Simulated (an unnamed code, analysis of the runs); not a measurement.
# linear Au chain: one bond drawn out, part 3 of 3

Wanted: the passage from contact to tunnelling in a linear Au chain.

unnamed code; DFT PBEsol, plane waves, PAW; relaxation of a chain's period (the session's first sound run).

So far, conductance of the junction (G₀): step 4 (transmission between the leads, stretch of the bond -0.2 Å) 1.93; step 5 (stretch of the bond 0.3 Å) 1.62; step 6 (stretch of the bond 0.7 Å) 1.15; step 7 (stretch of the bond 1.2 Å) 0.558; step 8 (stretch of the bond 1.8 Å) 0.170.

### Step 9. Landauer integrals

This step: Landauer integrals over the computed T(E), interpolated linearly between its energies (analysis of the runs above).

Conductance and thermopower are moments of T(E) over the thermal window; sliding the window along E stands for a gate that leaves T(E) rigid.

This step gave:

* conductance at 300 K, interpolated from T(E): 0.1734 G₀
* thermopower at 300 K: 12.67 μV/K
* Lorenz number over L0: 1.004

T(E) held rigid; rough near sharp steps of T(E). The conductance at 300 K by shift of the leads' level:

| shift of the leads' level (eV) | conductance at 300 K (G₀) |
| --- | --- |
| -1.50 | 0.0301 |
| -1.25 | 0.0307 |
| -1.00 | 0.0387 |
| -0.75 | 0.0928 |
| -0.50 | 0.103 |
| -0.25 | 0.160 |
| 0.00 | 0.173 |
| 0.25 | 0.161 |
| 0.50 | 0.160 |
| 0.75 | 0.164 |
| 1.00 | 0.174 |
| 1.25 | 0.189 |
| 1.50 | 0.209 |

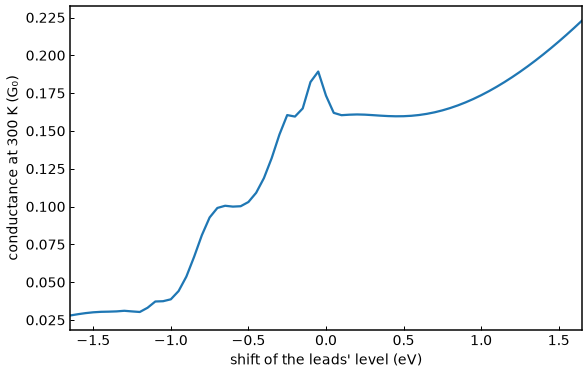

Conductance at 300 K against shift of the leads' level.

T(E) held rigid; rough near sharp steps of T(E). The thermopower at 300 K by shift of the leads' level:

```csv
shift of the leads' level (eV),thermopower at 300 K (μV/K)
-1.50,-2.11
-1.25,2.44
-1.00,-13.3
-0.75,-14.2
-0.50,-6.34
-0.25,-6.27
0.00,12.7
0.25,0.205
0.50,-0.149
0.75,-1.25
1.00,-2.17
1.25,-2.77
1.50,-3.09
```

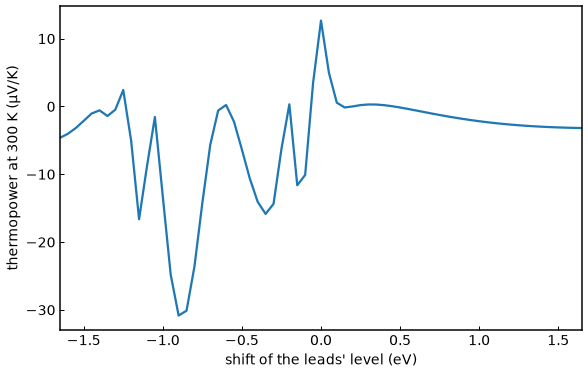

Thermopower at 300 K, plotted against shift of the leads' level.

The two levels move by half the bias each and T(E) is held rigid. The current from the zero-bias T(E) by bias:

```csv
bias (V),current from the zero-bias T(E) (μA)
0.000,0
0.100,1.35
0.200,2.70
0.300,4.00
0.400,5.24
0.500,6.49
0.600,7.71
0.700,8.87
0.800,9.98
0.900,11.0
1.000,12.1
1.100,13.1
1.200,14.1
1.300,15.1
1.400,16.1
1.500,17.1
1.600,18.1
1.700,19.0
1.800,19.9
1.900,20.7
2.000,21.6
```

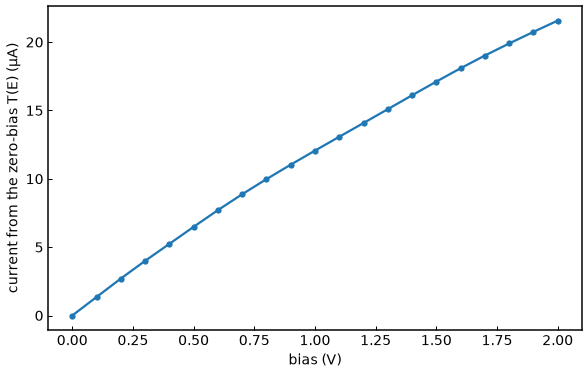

Current from the zero-bias T(E) against bias.

By hand, Mott's formula: S = −(π²k²T/3e) d ln T/dE, and π²k²T/3e = 7.33 μV/K × eV at 300 K. The computed T is 0.193 at -0.075 eV and 0.159 at +0.065 eV, so d ln T/dE ≈ -1.37 per eV and S ≈ 10.1 μV/K, against 12.7 from the integrals.

The thermopower is 12.7 μV/K. The Lorenz ratio is 1.00, where the Wiedemann-Franz law gives 1. Moving the level by up to 0.1 eV either way gives -10 to 13 μV/K.

### Step 10. The open system, stretch of the bond 2.5 Å

This step: DFT PBEsol, plane waves, PAW; transmission of a junction in a chain (unnamed code).

The bond is now opened by 2.5 Å, the other bonds kept.

The cell differs from the one that the last finished run ended in (c 32.155 → 32.855 Å).

Contents of input.yaml:

```yaml
crystal:
  lattice:
    - [7.5, 0.0, 0.0]
    - [0.0, 7.5, 0.0]
    - [0.0, 0.0, 32.8552]
  atoms:
    - { symbol: Au, position: [0.5, 0.5, 0.0] }
    - { symbol: Au, position: [0.5, 0.5, 0.076992379] }
    - { symbol: Au, position: [0.5, 0.5, 0.153984757] }
    - { symbol: Au, position: [0.5, 0.5, 0.230977136] }
    - { symbol: Au, position: [0.5, 0.5, 0.307969515] }
    - { symbol: Au, position: [0.5, 0.5, 0.384961893] }
    - { symbol: Au, position: [0.5, 0.5, 0.538045728] }
    - { symbol: Au, position: [0.5, 0.5, 0.615038107] }
    - { symbol: Au, position: [0.5, 0.5, 0.692030485] }
    - { symbol: Au, position: [0.5, 0.5, 0.769022864] }
    - { symbol: Au, position: [0.5, 0.5, 0.846015243] }
    - { symbol: Au, position: [0.5, 0.5, 0.923007621] }
kpoints:
  mp_grid: { grid: [1, 1, 4] }
scf:
  occupations: { method: fermi_dirac, width: 0.05 }
hamiltonian:
  xc: pbesol
output:
  transmission:
    e_range: [-2, 2]
    de: 0.035
    kmesh: [1, 1]
    reduced_basis: true
    leads: [[11, 0]]
  dos: { projected: true, e_range: [-4, 3] }
  write_potential: true
  write_density: true
  volumetric_format: npy
```

The run is started by

```sh
$ dft run input.yaml --threads 4 --pin off --max-ram 8192MiB --backend cpu --events-out ev --progress --plain --runs-dir out
```

Numbers of over 12 decimals in the logs are rounded to 6 here.

The program printed:

```text
[...]
Crystal: 12 atoms, lattice volume = 1848.105 Å³
Basis set: ecut = 420 eV, 36197 PW (Γ)
Bands: 137, of which v1, the nominal top of the filled ones, is band 114 counted from 1 (113 counted from 0)
Symmetry: 16 space group operations
[...]
k-points: 3 of 4
[...]
basis      : 497 plane waves across, 42 finite elements along
  points     : 1, standing for a mesh of 1 x 1
[...]
filled         : 32.0 meV over the level at which it is neutral
    channels       : 1.000000e0 a spin
[...]
junction   : crystal 0 to crystal 0, -0.57 to 29.76 Å
    transmission   : 3.161005e-2 a spin
[...]
conductance    : 4.5592e12 S/m² at 300 K (4.5462e12 on every other energy)
[...]
resistance     : 2.1468e-1 Ω µm² beyond half of each lead's own
[key lines of the parts left out:]
SCF converged after 17 iterations
Free energy (F): -156060.915479 eV
Fermi energy:    -3.645936 eV
```

Elapsed: 46 s, on 4 threads of Intel Xeon Platinum 8375C at 2.90GHz (Ice Lake), shared host; peak memory 3.3 GiB; 2.8 min of CPU time.

Transmission, one spin against energy, zero at the Fermi level:

| energy (eV) | transmission, one spin |
| --- | --- |
| -2.000 | 0.00228 |
| -1.790 | 0.00264 |
| -1.615 | 0.00295 |
| -1.405 | 0.00310 |
| -1.195 | 0.00274 |
| -0.985 | 0.00456 |
| -0.810 | 0.0126 |
| -0.600 | 0.0167 |
| -0.390 | 0.0198 |
| -0.215 | 0.0320 |
| -0.040 | 0.0381 |
| -0.005 | 0.0316 |
| 0.205 | 0.0331 |
| 0.415 | 0.0333 |
| 0.590 | 0.0340 |
| 0.800 | 0.0360 |
| 1.010 | 0.0392 |
| 1.185 | 0.0430 |
| 1.395 | 0.0487 |
| 1.605 | 0.0557 |
| 1.815 | 0.0642 |

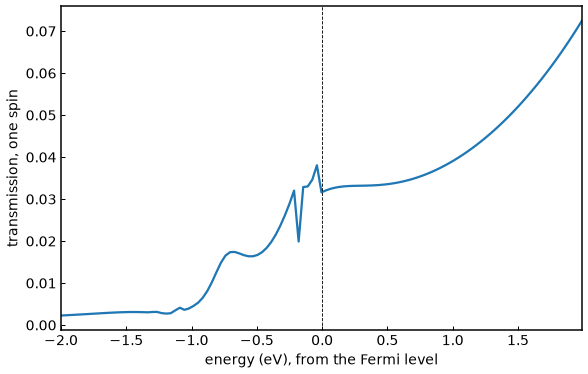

Transmission, one spin, plotted against energy.

The conductance is 0.0331 G₀, with 1 channel a spin open in the lead. The conductance is 0.19 times that of the last run that gave one. The lead's Hamiltonian steps by 39.4 meV, which the program calls too much for a lead. The largest term of the program's error estimate is 17 %.

### Step 11. The open system, stretch of the bond 3.3 Å

The bond is now opened by 3.3 Å, the other bonds kept.

The cell differs from the one that the last finished run ended in (c 32.855 → 33.655 Å).

input.yaml, the sections that differ from step 10:

```yaml
crystal:
  lattice:
    - [7.5, 0.0, 0.0]
    - [0.0, 7.5, 0.0]
    - [0.0, 0.0, 33.6552]
  atoms:
    - { symbol: Au, position: [0.5, 0.5, 0.0] }
    - { symbol: Au, position: [0.5, 0.5, 0.075162233] }
    - { symbol: Au, position: [0.5, 0.5, 0.150324467] }
    - { symbol: Au, position: [0.5, 0.5, 0.2254867] }
    - { symbol: Au, position: [0.5, 0.5, 0.300648934] }
    - { symbol: Au, position: [0.5, 0.5, 0.375811167] }
    - { symbol: Au, position: [0.5, 0.5, 0.549026599] }
    - { symbol: Au, position: [0.5, 0.5, 0.624188833] }
    - { symbol: Au, position: [0.5, 0.5, 0.699351066] }
    - { symbol: Au, position: [0.5, 0.5, 0.7745133] }
    - { symbol: Au, position: [0.5, 0.5, 0.849675533] }
    - { symbol: Au, position: [0.5, 0.5, 0.924837767] }
# kpoints, scf, hamiltonian, output: as in step 10
```

The program printed:

```text
[...]
Crystal: 12 atoms, lattice volume = 1893.105 Å³
Basis set: ecut = 420 eV, 37049 PW (Γ)
Bands: 137, of which v1, the nominal top of the filled ones, is band 114 counted from 1 (113 counted from 0)
Symmetry: 16 space group operations
[...]
k-points: 3 of 4
[...]
basis      : 497 plane waves across, 43 finite elements along
  points     : 1, standing for a mesh of 1 x 1
[...]
filled         : 31.8 meV over the level at which it is neutral
    channels       : 1.000000e0 a spin
[...]
junction   : crystal 0 to crystal 0, -0.57 to 30.56 Å
    transmission   : 4.515847e-3 a spin
[...]
conductance    : 6.4133e11 S/m² at 300 K (6.4054e11 on every other energy)
[...]
resistance     : 1.5546e0 Ω µm² beyond half of each lead's own
[key lines of the parts left out:]
SCF converged after 17 iterations
Free energy (F): -156060.910489 eV
Fermi energy:    -3.693145 eV
```

It took 46 s on 4 threads; peak memory 3.4 GiB; 2.8 min of CPU time.

The transmission, one spin by energy, zero at the Fermi level:

```
energy (eV)  transmission, one spin
     -2.000                  1.8e-4
     -1.510                  2.4e-4
     -0.985                  4.5e-4
     -0.495                 0.00210
     -0.215                 0.00412
     -0.005                 0.00452
      0.485                 0.00510
      1.010                 0.00652
      1.500                 0.00956
```

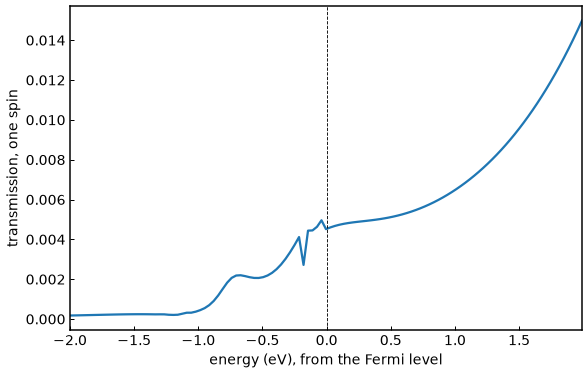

Transmission, one spin, plotted against energy.

The conductance is 0.00466 G₀, with 1 channel a spin open in the lead. The conductance is 0.14 times that of the last run that gave one. The lead's Hamiltonian steps by 40.1 meV, which the program calls too much for a lead. The largest term of the program's error estimate is 16 %.

### Step 12. Transmission between the leads, stretch of the bond 4.2 Å

The bond is now opened by 4.2 Å, the other bonds kept.

The cell differs from the one that the last finished run ended in (c 33.655 → 34.555 Å).

input.yaml, the sections that differ from step 11:

```yaml
crystal:
  lattice:
    - [7.5, 0.0, 0.0]
    - [0.0, 7.5, 0.0]
    - [0.0, 0.0, 34.5552]
  atoms:
    - { symbol: Au, position: [0.5, 0.5, 0.0] }
    - { symbol: Au, position: [0.5, 0.5, 0.073204612] }
    - { symbol: Au, position: [0.5, 0.5, 0.146409224] }
    - { symbol: Au, position: [0.5, 0.5, 0.219613835] }
    - { symbol: Au, position: [0.5, 0.5, 0.292818447] }
    - { symbol: Au, position: [0.5, 0.5, 0.366023059] }
    - { symbol: Au, position: [0.5, 0.5, 0.560772329] }
    - { symbol: Au, position: [0.5, 0.5, 0.633976941] }
    - { symbol: Au, position: [0.5, 0.5, 0.707181553] }
    - { symbol: Au, position: [0.5, 0.5, 0.780386165] }
    - { symbol: Au, position: [0.5, 0.5, 0.853590776] }
    - { symbol: Au, position: [0.5, 0.5, 0.926795388] }
# kpoints, scf, hamiltonian, output: as in step 11
```

The program printed:

```text
[...]
Crystal: 12 atoms, lattice volume = 1943.730 Å³
Basis set: ecut = 420 eV, 38035 PW (Γ)
Bands: 137, of which v1, the nominal top of the filled ones, is band 114 counted from 1 (113 counted from 0)
Symmetry: 16 space group operations
[...]
k-points: 3 of 4
[...]
basis      : 497 plane waves across, 44 finite elements along
  points     : 1, standing for a mesh of 1 x 1
[...]
filled         : 31.8 meV over the level at which it is neutral
    channels       : 1.000000e0 a spin
[...]
junction   : crystal 0 to crystal 0, -0.57 to 31.46 Å
    transmission   : 4.789748e-4 a spin
[...]
conductance    : 6.7341e10 S/m² at 300 K (6.7295e10 on every other energy)
[...]
resistance     : 1.4845e1 Ω µm² beyond half of each lead's own
[key lines of the parts left out:]
SCF converged after 17 iterations
Free energy (F): -156060.910909 eV
Fermi energy:    -3.746377 eV
```

Wall time 47 s (4 threads); peak memory 3.5 GiB.

The conductance is 4.9e-4 G₀, with 1 channel a spin open in the lead. The conductance is 0.11 times that of the last run that gave one. The lead's Hamiltonian steps by 40.2 meV, which the program calls too much for a lead. The largest term of the program's error estimate is 28 %.

### Step 13. Comparing the runs

Times are for 4 threads of Intel Xeon Platinum 8375C at 2.90GHz (Ice Lake), shared host. The series side by side:

```csv
no.,stretch of the bond (Å),conductance at 300 K (G₀),time,memory (GiB)
1,-0.2,1.935,51 s,3.1
2,0.3,1.616,42 s,3.1
3,0.7,1.150,38 s,3.1
4,1.2,0.5578,35 s,3.2
5,1.8,0.1704,44 s,3.2
6,2.5,0.03310,46 s,3.3
7,3.3,0.004656,46 s,3.4
8,4.2,4.89e-4,47 s,3.5
```

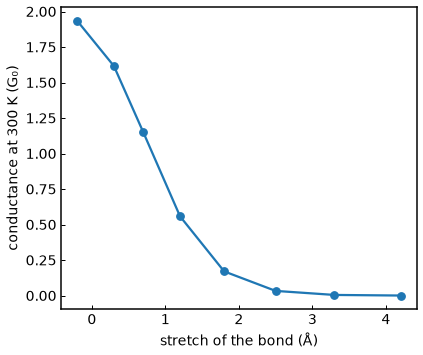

The series as plots.

The runs together. Transmission against energy, zero at the Fermi level:

```csv
energy (eV),-0.2,0.3,1.2,1.8,3.3,4.2
-2.000,2.66,2.04,0.149,0.0220,1.8e-4,1.1e-5
-1.510,4.32,2.32,0.206,0.0301,2.4e-4,1.5e-5
-1.125,5.42,3.88,0.274,0.0364,2.7e-4,1.7e-5
-0.985,3.68,4.06,0.263,0.0384,4.5e-4,3.5e-5
-0.495,3.69,3.21,0.456,0.102,0.00210,2.0e-4
-0.215,3.85,3.50,0.712,0.185,0.00412,4.0e-4
-0.005,2.99,0.966,0.461,0.156,0.00452,4.8e-4
0.485,0.995,0.973,0.472,0.160,0.00510,5.9e-4
1.010,0.995,0.974,0.489,0.174,0.00652,8.3e-4
1.500,0.996,0.978,0.534,0.209,0.00956,0.00136
```

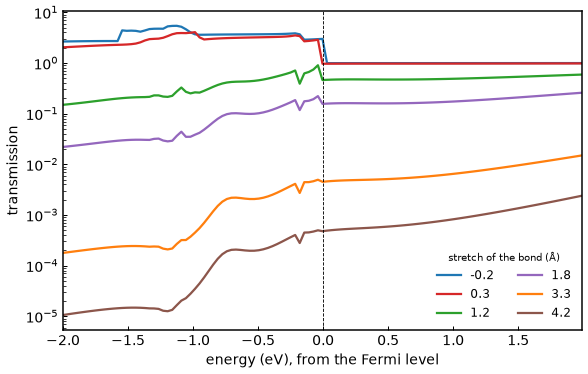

Transmission against energy.

### Step 14. Fit

This step: exponential fit of the tunnelling conductance (analysis of the runs above).

A straight line through the logarithm tests for exponential decay.

The conductance of the junction by stretch of one bond:

```
stretch of one bond (Å)  conductance of the junction (G₀)
                  1.800                             0.170
                  2.500                            0.0331
                  3.300                           0.00466
                  4.200                            4.9e-4
```

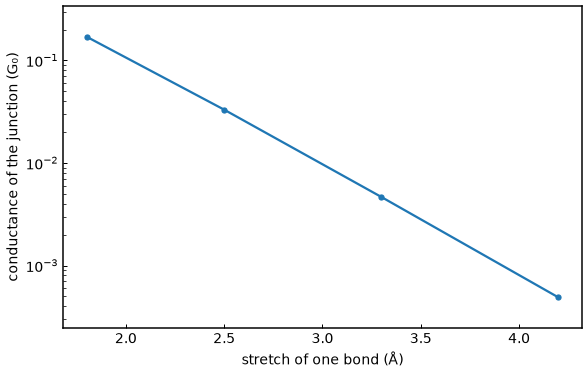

Conductance of the junction against stretch of one bond.

Least-squares line through the logarithm of the conductance of the junction (ln values against stretch of one bond). The fit:

```csv
slope,intercept,r.m.s. residual,points
-2.442,2.662,0.03189,4
```

By hand, from the two widest gaps: β = ln(0.00466 / 4.9e-4) / 0.9 Å = 2.50 per Å. With G ∝ exp(−2κd), κ = 1.252 Å⁻¹, and a flat barrier of ħ²κ²/2m = 3.81 eV·Å² × κ² = 5.97 eV would give it.

### Step 15. A repeat with changed settings

This step: DFT PBEsol, plane waves, PAW; transmission of a junction in a chain; changed: output.transmission.e_range = [-0.02, 0.02], output.transmission.de = 0.01, scf.max_iter = 100 (unnamed code).

The input of the transmission run (1.2 Å) is made doubtful on purpose.

Contents of input.yaml:

```yaml
crystal:
  lattice:
    - [7.5, 0.0, 0.0]
    - [0.0, 7.5, 0.0]
    - [0.0, 0.0, 31.5552]
  atoms:
    - { symbol: Au, position: [0.5, 0.5, 0.0] }
    - { symbol: Au, position: [0.5, 0.5, 0.080164284] }
    - { symbol: Au, position: [0.5, 0.5, 0.160328567] }
    - { symbol: Au, position: [0.5, 0.5, 0.240492851] }
    - { symbol: Au, position: [0.5, 0.5, 0.320657134] }
    - { symbol: Au, position: [0.5, 0.5, 0.400821418] }
    - { symbol: Au, position: [0.5, 0.5, 0.519014299] }
    - { symbol: Au, position: [0.5, 0.5, 0.599178582] }
    - { symbol: Au, position: [0.5, 0.5, 0.679342866] }
    - { symbol: Au, position: [0.5, 0.5, 0.759507149] }
    - { symbol: Au, position: [0.5, 0.5, 0.839671433] }
    - { symbol: Au, position: [0.5, 0.5, 0.919835716] }
kpoints:
  mp_grid: { grid: [1, 1, 4] }
scf:
  occupations: { method: fermi_dirac, width: 0.05 }
  max_iter: 100
hamiltonian:
  xc: pbesol
output:
  transmission:
    e_range: [-0.02, 0.02]
    de: 0.01
    kmesh: [1, 1]
    reduced_basis: true
    leads: [[11, 0]]
  dos: { projected: true, e_range: [-4, 3] }
  write_potential: true
  write_density: true
  volumetric_format: npy
```

The program printed:

```text
[...]
Crystal: 12 atoms, lattice volume = 1774.980 Å³
Basis set: ecut = 420 eV, 34665 PW (Γ)
Bands: 137, of which v1, the nominal top of the filled ones, is band 114 counted from 1 (113 counted from 0)
Symmetry: 16 space group operations
[...]
k-points: 3 of 4
[...]
SCF iter   1: F=—  HF=-156061.133084 eV  |F-HF|=—  |Δ(HF+E_count)|=         —  Δρ=2.75e-3  dr2=5.32e-1  ethr=1.77e-3  ⟨swp⟩=7.3  Hψ=1666  notcnv=0  defer=5
[...]
SCF iter  16: F=-156061.099613 eV  HF=-156061.099613 eV  |F-HF|=6.32e-8  |Δ(HF+E_count)|=   9.20e-9  Δρ=1.33e-6  dr2=8.95e-8  ethr=4.39e-11  ⟨swp⟩=11.7  Hψ=1301  notcnv=0
SCF 1 converged in 16 iterations: F = -156061.099613 eV  dr2 = 8.95e-8
[...]
transmission: 40 of 240 steps passed
transmission: 80 of 240 steps passed
[...]
transmission: 240 of 240 steps passed
[...]
SCF converged after 16 iterations
Free energy (F): -156061.099613 eV
[...]
Internal energy: -156060.884349 eV  (E = F + TS)
E sigma→0 (E₀):  -156060.991981 eV
Entropy (-TS):   -0.215263 eV (-17.939 meV/atom)
Fermi energy:    -3.572756 eV
[...]
--- Band table (eV) ---
  k-point 0: bands = [... 110 lower, -3.7715, -3.7383, -3.7144, -3.6090, -3.6090, -2.9486, -2.5378, -0.9607, ... 19 higher]
  k-point 1: bands = [... 110 lower, -3.7512, -3.7447, -3.6281, -3.6165, -3.6165, -3.1149, -2.3147, -1.2963, ... 19 higher]
  k-point 2: bands = [... 110 lower, -3.7310, -3.7310, -3.6260, -3.6260, -3.5272, -3.2635, -2.0645, -1.5947, ... 19 higher]
--- Transmission ---
  basis      : 497 plane waves across, 40 finite elements along
  points     : 1, standing for a mesh of 1 x 1
[...]
channels       : 1.000000e0 a spin
    conductance    : none, the energies end too early or step too widely for 300 K: set another output.transmission.e_range or a lower de, or, where they end at an eighth of basis.ecutwfc, a higher one
  junction   : crystal 0 to crystal 0, -0.57 to 28.46 Å
    transmission   : 4.618508e-1 a spin
[...]
```

Wall time 21 s (4 threads); peak memory 3.2 GiB; 73 s of CPU time.

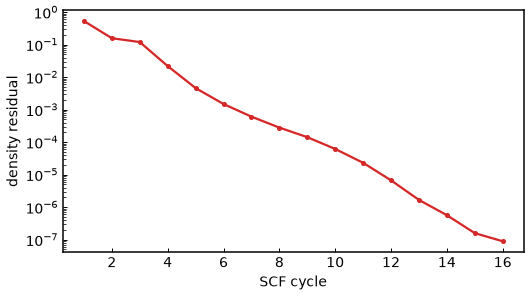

Residual by cycle in this run.

The run finished. A setting was moved off its sound value on purpose, so it serves as a test and not as the result.

The fault put into the input: a range too narrow for a conductance (output.transmission.e_range = [-0.02, 0.02] and output.transmission.de = 0.01).

### Step 16. What came out

```json
{"conductance, bond stretched by -0.2 Å": "1.93 G₀", "conductance, bond stretched by 0.3 Å": "1.62 G₀", "conductance, bond stretched by 0.7 Å": "1.15 G₀", "conductance, bond stretched by 1.2 Å": "0.558 G₀", "conductance, bond stretched by 1.8 Å": "0.170 G₀", "conductance, bond stretched by 2.5 Å": "0.0331 G₀", "conductance, bond stretched by 3.3 Å": "0.00466 G₀", "conductance, bond stretched by 4.2 Å": "4.9e-4 G₀", "mean slope of −ln G over the 4 widest gaps": "2.44 per Å, one decade in 0.94 Å"}
```

The conductance falls from 1.93 G₀ to 4.9e-4 G₀ as the bond goes from -0.2 to 4.2 Å of stretch. If the last points tunnel through a flat barrier, the slope of 2.44 per Å, fitted over the 4 widest gaps, answers to an apparent barrier of 5.7 eV; this is no work function, since the chain's confinement and orbital character enter. The other bonds were kept at the relaxed length, so the jump to contact of a real chain is absent. Transport is coherent and elastic here: the atoms are frozen, so scattering by vibrations plays no part. In 6 junction runs the lead taken from the cell conducts 1.55 G₀ to 1.58 G₀ against 1.85 G₀ for the perfect chain's own run, a sign of another magnetic state or a shifted level there. Spin-orbit coupling is left out, which matters for the bands of heavy atoms. In 6 runs the program finds the step of the lead's Hamiltonian too large, so longer leads may change the transmission. One term of the program's error estimate for a conductance, of a junction or of the perfect wire, reaches 46 % in this session. Conductances of a perfect chain off the multiples of half a G0 come from band edges within the thermal window; the square box also splits pairs of bands that an isolated chain keeps degenerate, which moves such edges. The lead's cell of one atom keeps the chain straight and evenly spaced; a zigzag or dimerised form may lie lower.

[Logs are printed without paths, hosts, clocks, repeated set-up lines and the standing remarks that a program may print on its own settings, such as how far it seeks lower states.]

[Hosts, paths, dates, database ids (printed as entryN), source tags and the programs' standing remarks are cut or masked in the printed files.]
